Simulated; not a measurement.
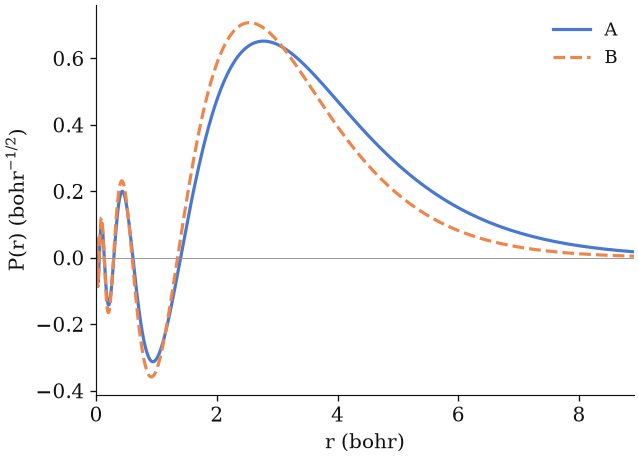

Two nuclei with the same 102 electrons, [Rn] 5f14 7s2, were computed: Lr⁺; Rf²⁺. Level of theory: scalar-relativistic Kohn-Sham, PBE, spin-unpolarised, spherical densities, finite nucleus. Computed with the in-house radial solver.

The plot shows P(r) = r R(r) of the 7s orbital in both runs (large components where relativistic).

Q: Which curve belongs to which run?

Answer: A is Lr⁺ (⟨r⟩ = 3.18 bohr, eigenvalue −11.4 eV); B is Rf²⁺ (⟨r⟩ = 2.83 bohr, eigenvalue −20.3 eV). The larger nuclear charge pulls the orbital in.

Timing: of two timed runs behind this, the shorter took 8 s of wall time and the longer 8.1 s, on one thread (processor not recorded).
